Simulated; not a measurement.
# Al(111) / 3 layers Pt(111) / Al(111): resistance against film thickness, part 2 of 2

Aim: what a thin film of another metal adds to the resistance, first Al(111) / 3 layers Pt(111) / Al(111).

unnamed code; plane-wave DFT, PBE, PAW files; ballistic transport by layer matching (Landauer), zero bias; PAW set soft_1.

So far. Step 2 (With 3 layers): The lead's potential steps by 6.8 meV from period to period, small in itself. The program estimates the junction's conductance to 3.3 % from the k-mesh, 0.5 % from the leads' distance from neutral and 2.8 % from their steps. Step 3 (With 5 layers, film layers 5): The conductance of the junction is 7.1e14 S/m², 4.9 % over the 6.8e14 S/m² of the last finished run, within the error estimates, leads' steps apart, of 3.3 and 4.9 %.

### 4. With 6 layers, film layers 6

The stack now holds 6 film layers; the k-mesh follows the cell, and the energies span -0.27 to 0.27 eV.

System of this step: Al(111) / 6 layers Pt(111) / Al(111). The cell holds 15 atoms: 9 Al and 6 Pt. Its edges and angles: a = 2.862 Å, b = 2.862 Å, c = 33.786 Å, α = 90.0°, β = 90.0°, γ = 120.0°. It derives from Al and Pt. Regions: lead, 9 atoms (9 Al); films, 6 atoms (6 Pt). The structure is stacked along c, and the current runs across the ab planes.

File input.yaml:

```yaml
crystal:
  lattice:
    - [2.862347037, 0.0, 0.0]
    - [-1.4311735185, 2.4788652485, 0.0]
    - [0.0, 0.0, 33.7856951522]
  atoms:
    - { symbol: Al, position: [0.0, 0.0, 0.0345870724] }
    - { symbol: Al, position: [0.3333333333, 0.6666666667, 0.1037612172] }
    - { symbol: Al, position: [0.6666666667, 0.3333333333, 0.172935362] }
    - { symbol: Al, position: [0.0, 0.0, 0.2421095069] }
    - { symbol: Pt, position: [0.3333333333, 0.6666666667, 0.308149304] }
    - { symbol: Pt, position: [0.6666666667, 0.3333333333, 0.3710547534] }
    - { symbol: Pt, position: [0.0, 0.0, 0.4339602029] }
    - { symbol: Pt, position: [0.3333333333, 0.6666666667, 0.4968656523] }
    - { symbol: Pt, position: [0.6666666667, 0.3333333333, 0.5597711018] }
    - { symbol: Pt, position: [0.0, 0.0, 0.6226765512] }
    - { symbol: Al, position: [0.3333333333, 0.6666666667, 0.6887163483] }
    - { symbol: Al, position: [0.6666666667, 0.3333333333, 0.7578904931] }
    - { symbol: Al, position: [0.0, 0.0, 0.827064638] }
    - { symbol: Al, position: [0.3333333333, 0.6666666667, 0.8962387828] }
    - { symbol: Al, position: [0.6666666667, 0.3333333333, 0.9654129276] }
kpoints:
  mp_grid: { grid: [15, 15, 1] }
hamiltonian:
  xc: pbe
  pseudopotentials: { kind: paw, paw: { folder: soft_1 } }
scf:
  occupations: { method: fermi_dirac, width: 0.1 }
output:
  transmission:
    leads: [[0, 1]]
    kmesh: [30, 30]
    e_range: [-0.27, 0.27]
    de: 0.036
  write_potential: true
  write_density: true
  volumetric_format: npy
```

Command:

```sh
dft run input.yaml --threads 4 --pin off --max-ram 8192MiB --backend cpu --events-out ev --progress --plain --runs-dir out
```

Numbers of over 12 decimals in the logs are rounded to 6 here.

The program printed:

```text
[...]
Crystal: 15 atoms, lattice volume = 239.722 Å³
Basis set: ecut = 420 eV, 4685 PW (Γ)
Bands: 83, of which v1, the nominal top of the filled ones, is band 68 counted from 1 (67 counted from 0)
Symmetry: 12 space group operations
[...]
k-points: 27 of 225
[...]
--- Transmission ---
  basis      : 61 plane waves across, 50 finite elements along
  points     : 91, standing for a mesh of 30 x 30
[...]
filled         : 13.8 meV over the level at which it is neutral
    channels       : 1.354444e0 a spin
[...]
slowest decay  : 0.0636 /Å at (0.3000, 0.3000)
  junction   : crystal 0 to crystal 0, -0.70 to 30.75 Å
    transmission   : 6.264086e-1 a spin
[...]
resistance     : 7.4595e-4 Ω µm² beyond half of each lead's own
[key lines of the parts left out:]
SCF converged after 11 iterations
Free energy (F): -79986.871841 eV
Fermi energy:    13.737566 eV
```

Run time: 38 s. Hardware: 4 threads of Intel Xeon Platinum 8375C at 2.90GHz (Ice Lake), shared host; peak memory 0.98 GiB.

This step gave:

- free energy: -79986.8718 eV
- energy at zero smearing: -79986.6832 eV
- Fermi energy: 13.74 eV
- step of the lead's potential: 5.2 meV
- estimated errors of the lead's conductance: 0, 3.7, 0.2 % (band edges, k-mesh, distance from neutral)
- lead conductance per cell: 1.351 G₀
- conductance of the junction: 7.02e14 S/m²
- junction conductance per cell: 0.6433 G₀
- estimated errors of the junction's conductance: 0.3, 0, 4.4, 4.9, 0.1 % (energy step, band edges, k-mesh, leads' steps, distance from neutral)
- area resistance that the stack adds (contact term taken off, spin by spin): 0.7460 fΩ m²

Per spin. Table of transmission, zone mean by energy, zero at the Fermi level:

```csv
energy (eV),"transmission, zone mean"
-0.270,0.768
-0.234,0.800
-0.198,0.761
-0.162,0.755
-0.126,0.729
-0.090,0.657
-0.054,0.653
-0.018,0.641
0.018,0.626
0.054,0.654
0.090,0.648
0.126,0.681
0.162,0.712
0.198,0.755
0.234,0.678
0.270,0.633
```

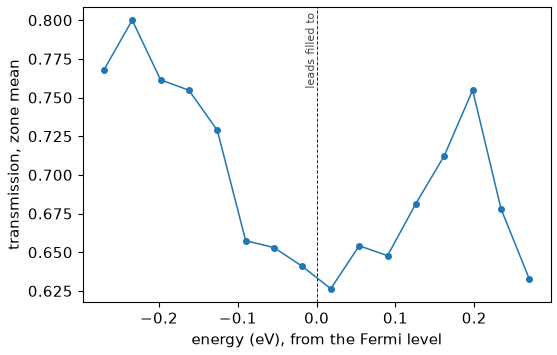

Transmission, zone mean against energy.

The conductance of the junction is 7.0e14 S/m², 1.6 % under the 7.1e14 S/m² of the last finished run, within the error estimates, leads' steps apart, of 4.9 and 4.4 %.

### 5. With 8 layers, film layers 8

The stack now holds 8 film layers; the k-mesh follows the cell, and the energies span -0.27 to 0.27 eV.

System of this step: Al(111) / 8 layers Pt(111) / Al(111). The cell holds 18 atoms: 10 Al and 8 Pt. Cell: a = 2.862 Å, b = 2.862 Å, c = 40.373 Å, α = 90.0°, β = 90.0°, γ = 120.0°. It derives from Al and Pt. Regions: lead, 10 atoms (10 Al); films, 8 atoms (8 Pt). The structure is stacked along c, and the current runs across the ab planes.

input.yaml, the sections that differ from step 4:

```yaml
crystal:
  lattice:
    - [2.862347037, 0.0, 0.0]
    - [-1.4311735185, 2.4788652485, 0.0]
    - [0.0, 0.0, 40.3734003979]
  atoms:
    - { symbol: Al, position: [0.0, 0.0, 0.0289435191] }
    - { symbol: Al, position: [0.3333333333, 0.6666666667, 0.0868305572] }
    - { symbol: Al, position: [0.6666666667, 0.3333333333, 0.1447175954] }
    - { symbol: Al, position: [0.0, 0.0, 0.2026046335] }
    - { symbol: Pt, position: [0.3333333333, 0.6666666667, 0.2578687538] }
    - { symbol: Pt, position: [0.6666666667, 0.3333333333, 0.3105099561] }
    - { symbol: Pt, position: [0.0, 0.0, 0.3631511584] }
    - { symbol: Pt, position: [0.3333333333, 0.6666666667, 0.4157923607] }
    - { symbol: Pt, position: [0.6666666667, 0.3333333333, 0.468433563] }
    - { symbol: Pt, position: [0.0, 0.0, 0.5210747653] }
    - { symbol: Pt, position: [0.3333333333, 0.6666666667, 0.5737159676] }
    - { symbol: Pt, position: [0.6666666667, 0.3333333333, 0.6263571699] }
    - { symbol: Al, position: [0.0, 0.0, 0.6816212902] }
    - { symbol: Al, position: [0.3333333333, 0.6666666667, 0.7395083283] }
    - { symbol: Al, position: [0.6666666667, 0.3333333333, 0.7973953665] }
    - { symbol: Al, position: [0.0, 0.0, 0.8552824046] }
    - { symbol: Al, position: [0.3333333333, 0.6666666667, 0.9131694428] }
    - { symbol: Al, position: [0.6666666667, 0.3333333333, 0.9710564809] }
# kpoints, hamiltonian, scf, output: as in step 4
```

The program printed:

```text
[...]
Crystal: 18 atoms, lattice volume = 286.464 Å³
Basis set: ecut = 420 eV, 5619 PW (Γ)
Bands: 105, of which v1, the nominal top of the filled ones, is band 87 counted from 1 (86 counted from 0)
Symmetry: 12 space group operations
[...]
k-points: 27 of 225
[...]
--- Transmission ---
  basis      : 61 plane waves across, 60 finite elements along
  points     : 91, standing for a mesh of 30 x 30
[...]
filled         : 15.0 meV over the level at which it is neutral
    channels       : 1.354444e0 a spin
[...]
slowest decay  : 0.0632 /Å at (0.3000, 0.3000)
  junction   : crystal 0 to crystal 0, -1.64 to 36.40 Å
    transmission   : 6.447517e-1 a spin
[...]
resistance     : 7.3030e-4 Ω µm² beyond half of each lead's own
[key lines of the parts left out:]
SCF converged after 10 iterations
Free energy (F): -105573.706795 eV
Fermi energy:    14.414974 eV
```

It took 53 s on 4 threads; peak memory 1.2 GiB; 3.2 min of CPU time.

Numbers from this step:

```yaml
free_energy: -105573.7068 eV
energy_at_zero_smearing: -105573.4613 eV
fermi_energy: 14.41 eV
step_of_the_lead_s_potential: 6.5 meV
estimated_errors_of_the_lead_s_conductance: 0, 3.7, 0.3 % (band edges, k-mesh, distance from neutral)
conductance_of_the_junction: 7.10e14 S/m²
junction_conductance_per_cell: 0.6504 G₀
estimated_errors_of_the_junction_s_conductance: 0.5, 0, 6, 6.6, 1.1 % (energy step, band edges, k-mesh, leads' steps, distance from neutral)
area_resistance_that_the_stack_adds_contact_term_taken_off_spin_by_spin: 0.7303 fΩ m²
```

Per spin. Transmission, zone mean against energy, zero at the Fermi level:

```
energy (eV)  transmission, zone mean
     -0.270                    0.633
     -0.234                    0.731
     -0.198                    0.759
     -0.162                    0.732
     -0.126                    0.724
     -0.090                    0.713
     -0.054                    0.663
     -0.018                    0.661
      0.018                    0.645
      0.054                    0.646
      0.090                    0.621
      0.126                    0.597
      0.162                    0.606
      0.198                    0.634
      0.234                    0.625
      0.270                    0.687
```

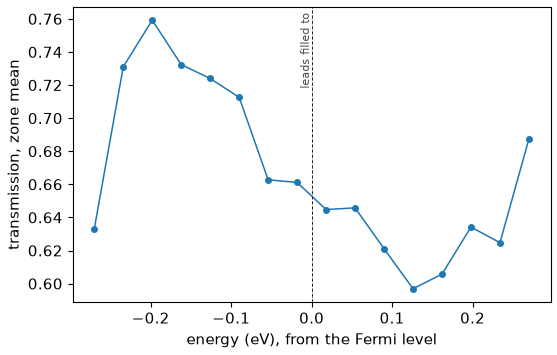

Transmission, zone mean against energy.

The conductance of the junction is 7.1e14 S/m², 1.1 % over the 7.0e14 S/m² of the last finished run, within the error estimates, leads' steps apart, of 4.4 and 6 %.

### 6. With 10 layers, film layers 10

The stack now holds 10 film layers; the k-mesh follows the cell, and the energies span -0.27 to 0.27 eV.

System of this step: Al(111) / 10 layers Pt(111) / Al(111). The cell holds 18 atoms: 8 Al and 10 Pt. Cell: a = 2.862 Å, b = 2.862 Å, c = 39.950 Å, α = 90.0°, β = 90.0°, γ = 120.0°. It derives from Al and Pt. Regions: lead, 8 atoms (8 Al); films, 10 atoms (10 Pt). The structure is stacked along c, and the current runs across the ab planes.

input.yaml, the sections that differ from step 5:

```yaml
crystal:
  lattice:
    - [2.862347037, 0.0, 0.0]
    - [-1.4311735185, 2.4788652485, 0.0]
    - [0.0, 0.0, 39.9498159362]
  atoms:
    - { symbol: Al, position: [0.0, 0.0, 0.0292504047] }
    - { symbol: Al, position: [0.3333333333, 0.6666666667, 0.0877512142] }
    - { symbol: Al, position: [0.6666666667, 0.3333333333, 0.1462520236] }
    - { symbol: Al, position: [0.0, 0.0, 0.204752833] }
    - { symbol: Pt, position: [0.3333333333, 0.6666666667, 0.260602914] }
    - { symbol: Pt, position: [0.6666666667, 0.3333333333, 0.3138022664] }
    - { symbol: Pt, position: [0.0, 0.0, 0.3670016189] }
    - { symbol: Pt, position: [0.3333333333, 0.6666666667, 0.4202009713] }
    - { symbol: Pt, position: [0.6666666667, 0.3333333333, 0.4734003238] }
    - { symbol: Pt, position: [0.0, 0.0, 0.5265996762] }
    - { symbol: Pt, position: [0.3333333333, 0.6666666667, 0.5797990287] }
    - { symbol: Pt, position: [0.6666666667, 0.3333333333, 0.6329983811] }
    - { symbol: Pt, position: [0.0, 0.0, 0.6861977336] }
    - { symbol: Pt, position: [0.3333333333, 0.6666666667, 0.739397086] }
    - { symbol: Al, position: [0.6666666667, 0.3333333333, 0.795247167] }
    - { symbol: Al, position: [0.0, 0.0, 0.8537479764] }
    - { symbol: Al, position: [0.3333333333, 0.6666666667, 0.9122487858] }
    - { symbol: Al, position: [0.6666666667, 0.3333333333, 0.9707495953] }
# kpoints, hamiltonian, scf, output: as in step 5
```

The program printed:

```text
[...]
Crystal: 18 atoms, lattice volume = 283.459 Å³
Basis set: ecut = 420 eV, 5557 PW (Γ)
Bands: 123, of which v1, the nominal top of the filled ones, is band 102 counted from 1 (101 counted from 0)
Symmetry: 12 space group operations
[...]
k-points: 27 of 225
[...]
--- Transmission ---
  basis      : 61 plane waves across, 63 finite elements along
  points     : 91, standing for a mesh of 30 x 30
[...]
filled         : 17.3 meV over the level at which it is neutral
    channels       : 1.354444e0 a spin
[...]
slowest decay  : 0.0628 /Å at (0.3000, 0.3000)
  junction   : crystal 0 to crystal 0, 0.70 to 38.31 Å
    transmission   : 7.193037e-1 a spin
[...]
resistance     : 6.2509e-4 Ω µm² beyond half of each lead's own
[key lines of the parts left out:]
SCF converged after 10 iterations
Free energy (F): -129548.030942 eV
Fermi energy:    16.134395 eV
```

Run time: 61 s. Hardware: 4 threads; peak memory 1.4 GiB.

This step gave:

| Property | Result |
| --- | --- |
| free energy | -129548.0309 eV |
| energy at zero smearing | -129547.7531 eV |
| Fermi energy | 16.13 eV |
| step of the lead's potential | 3.3 meV |
| estimated errors of the lead's conductance | 0, 3.8, 0.3 % (band edges, k-mesh, distance from neutral) |
| lead conductance per cell | 1.352 G₀ |
| conductance of the junction | 7.68e14 S/m² |
| junction conductance per cell | 0.7032 G₀ |
| estimated errors of the junction's conductance | 0.1, 0, 5.6, 4.8, 0.7 % (energy step, band edges, k-mesh, leads' steps, distance from neutral) |
| area resistance that the stack adds (contact term taken off, spin by spin) | 0.6251 fΩ m² |

Per spin. Transmission, zone mean against energy, zero at the Fermi level:

```csv
energy (eV),"transmission, zone mean"
-0.270,0.691
-0.234,0.715
-0.198,0.635
-0.162,0.619
-0.126,0.660
-0.090,0.701
-0.054,0.729
-0.018,0.727
0.018,0.719
0.054,0.664
0.090,0.680
0.126,0.636
0.162,0.606
0.198,0.601
0.234,0.629
0.270,0.591
```

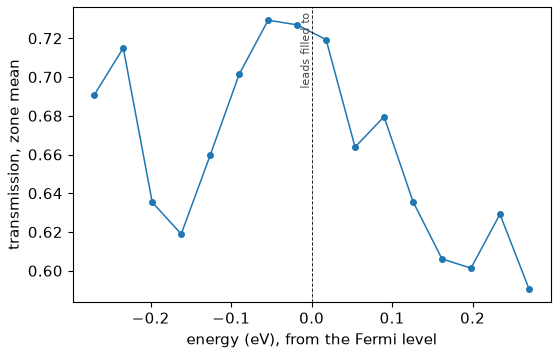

Transmission, zone mean, plotted against energy.

The conductance of the junction is 7.7e14 S/m², 8.1 % over the 7.1e14 S/m² of the last finished run, no more than the error estimates, leads' steps apart, of 6 and 5.6 % together.

### 7. All levels side by side

Times are for 4 threads of Intel Xeon Platinum 8375C at 2.90GHz (Ice Lake), shared host. Results by setting:

```csv
no.,film layers,"area resistance that the stack adds (contact term taken off, spin by spin) (fΩ m²)",conductance of the junction (S/m²),time,memory (GiB)
1,3,0.7917,6.81e14,60 s,0.71
2,5,0.7240,7.14e14,38 s,0.94
3,6,0.7460,7.02e14,38 s,0.98
4,8,0.7303,7.10e14,53 s,1.2
5,10,0.6251,7.68e14,61 s,1.4
```

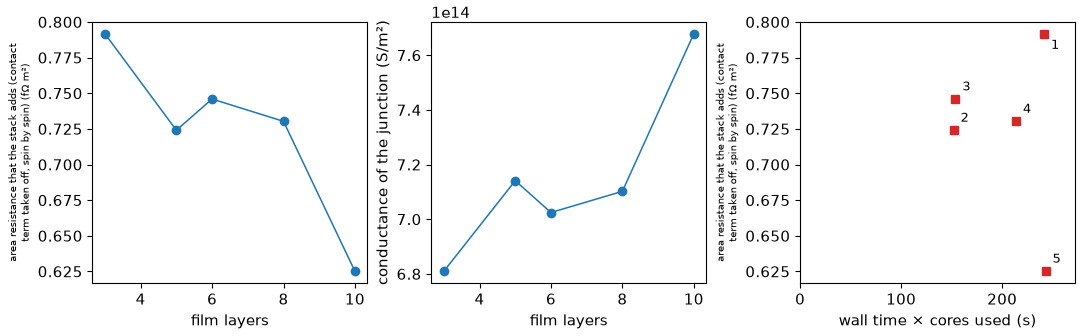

The series as plots; the last panel sets the first result against cost, with the runs numbered as in the table.

### 8. With 5 layers

This step: plane-wave DFT, PBE, PAW files; ballistic transport by layer matching (Landauer), zero bias; changed: output.transmission.leads = [[0, 7], [1, 14]], scf.max_iter = 75.

System of this step: Al(111) / 5 layers Pt(111) / Al(111). The cell holds 15 atoms: 10 Al and 5 Pt. Cell: a = 2.862 Å, b = 2.862 Å, c = 33.997 Å, α = 90.0°, β = 90.0°, γ = 120.0°. It derives from Al and Pt. Regions: lead, 10 atoms (10 Al); films, 5 atoms (5 Pt). The structure is stacked along c, and the current runs across the ab planes.

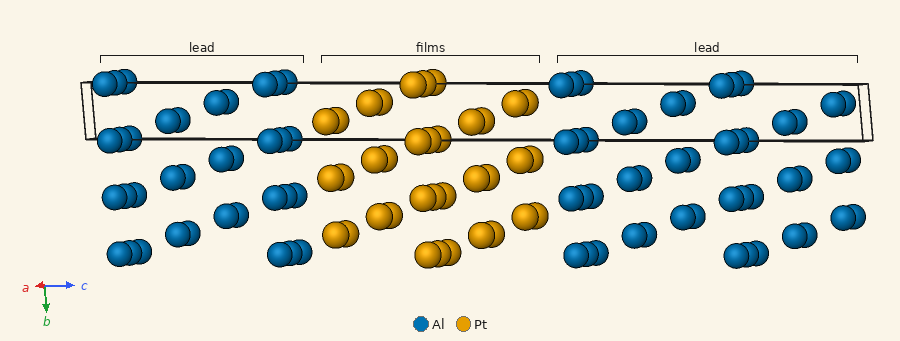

The cell of this step (aluminium blue, platinum orange). 2×3×1 cells are drawn. Some periodic images of atoms are drawn too.

File input.yaml:

```yaml
crystal:
  lattice:
    - [2.862347037, 0.0, 0.0]
    - [-1.4311735185, 2.4788652485, 0.0]
    - [0.0, 0.0, 33.9974873831]
  atoms:
    - { symbol: Al, position: [0.0, 0.0, 0.0343716073] }
    - { symbol: Al, position: [0.3333333333, 0.6666666667, 0.1031148218] }
    - { symbol: Al, position: [0.6666666667, 0.3333333333, 0.1718580364] }
    - { symbol: Al, position: [0.0, 0.0, 0.2406012509] }
    - { symbol: Pt, position: [0.3333333333, 0.6666666667, 0.3062296436] }
    - { symbol: Pt, position: [0.6666666667, 0.3333333333, 0.3687432145] }
    - { symbol: Pt, position: [0.0, 0.0, 0.4312567855] }
    - { symbol: Pt, position: [0.3333333333, 0.6666666667, 0.4937703564] }
    - { symbol: Pt, position: [0.6666666667, 0.3333333333, 0.5562839273] }
    - { symbol: Al, position: [0.0, 0.0, 0.62191232] }
    - { symbol: Al, position: [0.3333333333, 0.6666666667, 0.6906555345] }
    - { symbol: Al, position: [0.6666666667, 0.3333333333, 0.7593987491] }
    - { symbol: Al, position: [0.0, 0.0, 0.8281419636] }
    - { symbol: Al, position: [0.3333333333, 0.6666666667, 0.8968851782] }
    - { symbol: Al, position: [0.6666666667, 0.3333333333, 0.9656283927] }
kpoints:
  mp_grid: { grid: [15, 15, 1] }
hamiltonian:
  xc: pbe
  pseudopotentials: { kind: paw, paw: { folder: soft_1 } }
scf:
  occupations: { method: fermi_dirac, width: 0.1 }
  max_iter: 75
output:
  transmission:
    leads: [[0, 7], [1, 14]]
    kmesh: [30, 30]
    e_range: [-0.27, 0.27]
    de: 0.036
  write_potential: true
  write_density: true
  volumetric_format: npy
```

The program printed:

```text
Error: inconsistent input (output.transmission.leads, crystal): the sites of the lead [0, 7] differ in their species, or no multiple of their step up to half the cell repeats the moments and Hubbard potentials there.
List the leads and leave barriers out. Name each by two sites of one ion a step apart, counted from 0. A search, which can't tell a lead from a barrier or a film with its gap, finds:
  [13, 14]  Al1, period 2.3371 Å from a height of 30.02 Å
  [5, 6]  Pt1, period 2.1253 Å from a height of 12.90 Å
```

It took 0.05 s on 4 threads; peak memory 0.12 GiB.

The program refused the input before any cycle.

The program's message: “Error: inconsistent input (output.transmission.leads, crystal): the sites of the lead [0, 7] differ in their species, or no multiple of their step up to half the cell repeats the moments and Hubbard p …”

The change that led to it: output.transmission.leads = [[0, 7], [1, 14]].

### 9. What came out

| Item | Value |
| --- | --- |
| area resistance, 3 layers | 0.792 fΩ m² |
| area resistance, 5 layers | 0.724 fΩ m² |
| area resistance, 6 layers | 0.746 fΩ m² |
| area resistance, 8 layers | 0.730 fΩ m² |
| area resistance, 10 layers | 0.625 fΩ m² |

**Reading.** The stack adds 0.79 fΩ m² with 3 layers and 0.63 fΩ m² with 10. From 5 layers on no step exceeds the two runs' error estimates together, as expected where only the two interfaces scatter; half the mean, 0.35 fΩ m², is a rough coherent figure for one interface. Atoms sit on ideal sites and aren't relaxed. Spin-orbit coupling is left out, which matters for Pt. Pt(111) is stretched by 3.2 % in plane to fit Al(111), at its own atomic volume.

[Logs are printed without paths, hosts, clocks, repeated set-up lines and the standing remarks that a program may print on its own settings, such as how far it seeks lower states.]

[Hosts, paths, dates, database ids (printed as entryN), source tags and the programs' standing remarks are cut or masked in the printed files.]
